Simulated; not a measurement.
B: single-point calculation

System: B (Cmme, 12 atoms in the cell).
Method: DFT PBE, scalar-relativistic, plane waves, PAW, no spin polarisation.

The structure was made by a generator, so it may or may not be a known phase.

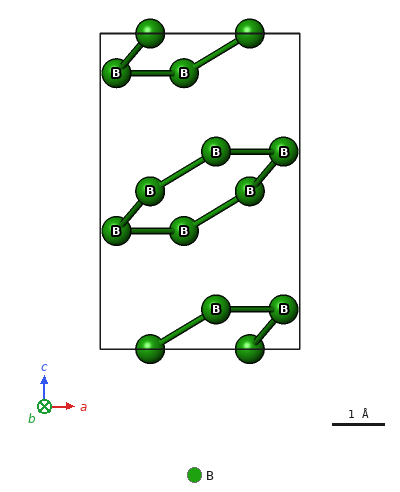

*The structure (ball-and-stick view of the cell of the calculation, along the b axis).*

Near neighbours in the crystal (not all of them lie inside the picture): B has 5 B at 1.72 to 1.76 Å; B has 4 B at 1.72 Å.

## Input
```yaml
crystal:
  lattice:
    - [2.5885969813, -2.9624887401, 0.0]
    - [2.5885969813, 2.9624887401, 0.0]
    - [0.0, 0.0, 6.1764276764]
  atoms:
    - { symbol: B, position: [0.5807585104, 0.0807585104, 0.1257989539] }
    - { symbol: B, position: [0.5807585104, 0.0807585104, 0.6257989539] }
    - { symbol: B, position: [0.9192414896, 0.4192414896, 0.1257989539] }
    - { symbol: B, position: [0.9192414896, 0.4192414896, 0.6257989539] }
    - { symbol: B, position: [0.4192414896, 0.9192414896, 0.3742010461] }
    - { symbol: B, position: [0.4192414896, 0.9192414896, 0.8742010461] }
    - { symbol: B, position: [0.0807585104, 0.5807585104, 0.3742010461] }
    - { symbol: B, position: [0.0807585104, 0.5807585104, 0.8742010461] }
    - { symbol: B, position: [0.25, 0.25, 0.0] }
    - { symbol: B, position: [0.25, 0.25, 0.5] }
    - { symbol: B, position: [0.75, 0.75, 0.0] }
    - { symbol: B, position: [0.75, 0.75, 0.5] }
basis:
  ecutwfc: 420
kpoints:
  mp_grid: { grid: [6, 6, 4] }
hamiltonian:
  xc: pbe
scf:
  occupations: { method: gaussian, width: 0.2 }
  lower_state_search: "off"
output:
  forces: true
  stress: true
  eigenvalues: true
```

Run on 1 thread of Arm Neoverse V1, 24 GiB of memory available, shared host.

Launch command:
```bash
dft run input.yaml --threads 1 --pin off --max-ram 2560MiB --backend cpu --events-out ev --progress --plain --runs-dir out
```

## The program's output
```
Engine: dft, aarch64-unknown-linux-gnu
Pseudopotentials: kind: paw
Pseudopotential: B, paw, valence charge 3, recommended cutoff 420 eV (normal), B.paw
Functional definition: PBE
  parameter kappa = 0.804
  parameter beta = 0.06672455060314922
  exchange = pbe_x(kappa = kappa, mu = beta*pi^2/3)
  correlation = pbe_c(beta = beta)
Crystal: 12 atoms, lattice volume = 94.730 Å³
Basis set: ecut = 420 eV, 1881 PW (Γ), exchange–correlation on 54×54×90 points (8 copies of the dense FFT grid, shifted against one another)
Bands: 30, of which v1, the nominal top of the filled ones, is band 18 counted from 1 (17 counted from 0)
Symmetry: 16 space group operations
Space group: Cmme (ITA 67), of the structure as read, at distance tolerance 4.6e-5 Å
k-points: 39 of 144
Non-local potential: B, projectors of the file, l = 0: 2, l = 1: 2, l = 2: 1
PAW form: soft (Blöchl's): semilocal exchange-correlation on the pseudo side does not see the compensation charge
PAW one-centre angular grid: B, 110 points (default); XC on 64 Gauss nodes
Initial density: superposition of atomic densities (neutral atoms: chi_scale 0, normalization atom), corrected by the library's trained network
Initial wavefunctions: pseudopotential atomic-orbital guess
Functional: x = pbe(κ = 0.804, μ = 0.2195149727645171), c = pbe(β = 0.06672455060314922)
SCF iter   1: F=—  HF=-1865.870332 eV  |F-HF|=—  |Δ(HF+E_count)|=         —  Δρ=4.14e-3  dr2=1.27e-2  ethr=1.77e-3  ⟨swp⟩=5.5  Hψ=5571  notcnv=0  defer=1
preconditioner: auto → Kerker (q_TF=auto, 2.322 Å⁻¹)  [metal: Δε(μ)=0.015 eV  Ē_g=10.828 eV  σ=0.200 eV  W_gap=0.04  n_scr=18 (ndim 8)  ℏωp=22.9 eV  f_vac=0.000  D(μ)=3.19/eV (n_scr^D=24)]
SCF iter   2: F=—  HF=-1865.870179 eV  |F-HF|=—  |Δ(HF+E_count)|=   1.53e-4  Δρ=2.28e-3  dr2=3.54e-3  ethr=3.53e-5  ⟨swp⟩=1.1  Hψ=1485  notcnv=0  defer=1
SCF iter   3: F=—  HF=-1865.870498 eV  |F-HF|=—  |Δ(HF+E_count)|=   3.19e-4  Δρ=3.64e-4  dr2=1.11e-4  ethr=9.83e-6  ⟨swp⟩=2.5  Hψ=1693  notcnv=0  defer=1
SCF iter   4: F=—  HF=-1865.870541 eV  |F-HF|=—  |Δ(HF+E_count)|=   4.26e-5  Δρ=9.25e-5  dr2=9.88e-6  ethr=3.09e-7  ⟨swp⟩=2.0  Hψ=1670  notcnv=0  defer=1
SCF iter   5: F=—  HF=-1865.870545 eV  |F-HF|=—  |Δ(HF+E_count)|=   4.14e-6  Δρ=1.49e-5  dr2=2.32e-7  ethr=2.75e-8  ⟨swp⟩=2.1  Hψ=1578  notcnv=0  defer=1
SCF iter   6: F=-1865.870545 eV  HF=-1865.870545 eV  |F-HF|=4.98e-9  |Δ(HF+E_count)|=   1.96e-7  Δρ=2.76e-6  dr2=4.96e-9  ethr=2.78e-10  ⟨swp⟩=8.2  Hψ=5229  notcnv=0
SCF 1 converged in 6 iterations: F = -1865.870545 eV  dr2 = 4.96e-9
  greatest PAW one-centre occupation: 0.563 electrons in one spin orbital (limit 2), on the B atom at site 11 (counted from 0), in its partial waves of l = 0
SCF converged after 6 iterations
Free energy (F): -1865.870545 eV
Harris-Foulkes:  -1865.870545 eV  (|F-HF|=4.98e-9)
Internal energy: -1865.806330 eV  (E = F + TS)
E sigma→0 (E₀):  -1865.838437 eV
Entropy (-TS):   -0.064215 eV (-5.351 meV/atom)
Fermi energy:    7.708251 eV
--- Per-component energies (eV) ---
  E_band       = 70.324464
  E_kinetic    = 575.245167
  E_local      = -317.393104  (includes V_loc(G=0)·N_el)
  E_nonlocal   = 144.384503
  E_hartree    = 76.302928
  E_xc         = -381.542723
  E_vxc        = -452.197427  (∫ρ·V_xc dr)
  E_paw        = -943.452257  (= ΣΔE_a)
  E_vpaw       = -32.320609  (= ΣTr[D̂ρ^β])
  E_aug_tail   = -0.000030  (compensation charges beyond the density's cutoff)
  E_ewald      = -1019.350813
  E_smearing   = -0.064215  (= −TS)
  E_closure    = 0.000000  (closes the sum)
  Σ components = -1865.870545   (vs F -1865.870545, Δ=0.00e0)
--- Forces (eV/Å), atoms counted from 1 ---
  atom   1  B     -0.05854673    -0.00000000    -0.00922262
  atom   2  B     -0.05854673    -0.00000000    -0.00922262
  atom   3  B      0.05854673    -0.00000000    -0.00922262
  atom   4  B      0.05854673     0.00000000    -0.00922262
  atom   5  B      0.05854673     0.00000000     0.00922262
  atom   6  B      0.05854673    -0.00000000     0.00922262
  atom   7  B     -0.05854673     0.00000000     0.00922262
  atom   8  B     -0.05854673    -0.00000000     0.00922262
  atom   9  B      0.00000000     0.00000000     0.00000000
  atom  10  B      0.00000000     0.00000000    -0.00000000
  atom  11  B      0.00000000     0.00000000     0.00000000
  atom  12  B      0.00000000     0.00000000    -0.00000000
  max |Σ_I F_I| component: 5.20e-17 eV/Å
--- Stress (GPa, compression-positive) ---
        0.130494       0.000000       0.000000
        0.000000      -0.432135       0.000000
        0.000000       0.000000       0.643062
  P = ⅓ Tr σ = 0.1138 GPa (1.138 kbar)
--- Band table (eV; the first three rows and the last of 39) ---
  k-point 0: bands = ["-6.5840", "-4.6623", "-1.9504", "-1.4955", "-0.4009", "0.7167", "1.7644", "2.7436", "3.3324", "3.8823", "4.1045", "4.3301", "4.5540", "4.5839", "4.8242", "4.9411", "5.1586", "7.3786", "7.5619", "8.4629", "9.2703", "11.1303", "11.5380", "12.0046", "12.0329", "12.0526", "12.8397", "13.7816", "15.9659", "15.9938"]
  k-point 1: bands = ["-6.4099", "-5.1618", "-1.3753", "-1.1094", "-0.6216", "0.8929", "1.7555", "2.1809", "3.2741", "3.4745", "3.5280", "4.2358", "4.3231", "4.3741", "4.9775", "5.6612", "5.9281", "6.8873", "8.0218", "8.6248", "9.0014", "11.2842", "11.6464", "11.6973", "11.8965", "12.6421", "12.7126", "14.4178", "15.9726", "16.1466"]
  k-point 2: bands = ["-5.9046", "-5.9046", "-1.0439", "-1.0439", "0.5831", "0.5831", "1.4067", "1.4067", "2.8227", "2.8227", "3.8576", "3.8576", "4.5814", "4.5814", "5.5542", "5.5542", "7.1454", "7.1454", "7.1830", "7.1830", "10.8153", "10.8153", "11.5911", "11.5911", "12.1016", "12.1016", "14.1790", "14.1790", "16.1109", "16.1109"]
  k-point 38: bands = ["-3.6172", "-3.6172", "-2.7229", "-2.7229", "-1.7120", "-1.7120", "-0.1128", "-0.1128", "2.9580", "2.9580", "3.5225", "3.5225", "4.7721", "4.7721", "5.7485", "5.7485", "6.1981", "6.1981", "12.1389", "12.1390", "12.1890", "12.1890", "12.3450", "12.3450", "14.9349", "14.9349", "16.1028", "16.1028", "17.3516", "17.3516"]
```

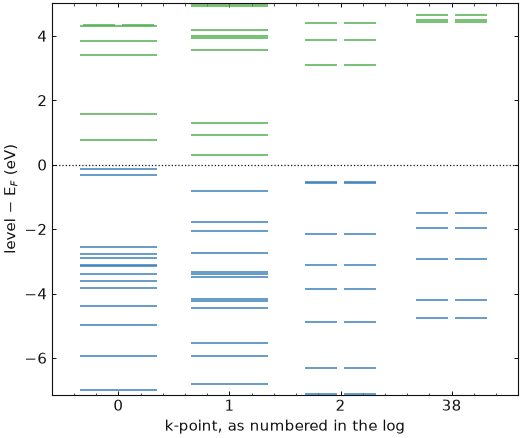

*Kohn–Sham levels near the Fermi level (dotted) at the few k-points that the log prints; levels within 0.02 eV of each other stand side by side.*

The system is metallic on the full mesh.

## Key numbers

- outcome: converged
- space group (tolerance 0.01 Å): Cmme (67)
- electrons treated: 36
- free energy: −1865.8705 eV
- Fermi energy: 7.708 eV
- gap on the k-point mesh: none (metallic)
- pressure: 0.11 GPa
- largest force (length of the vector): 0.059 eV/Å
- wall time: 6.6 s
- peak memory: 0.35 GiB
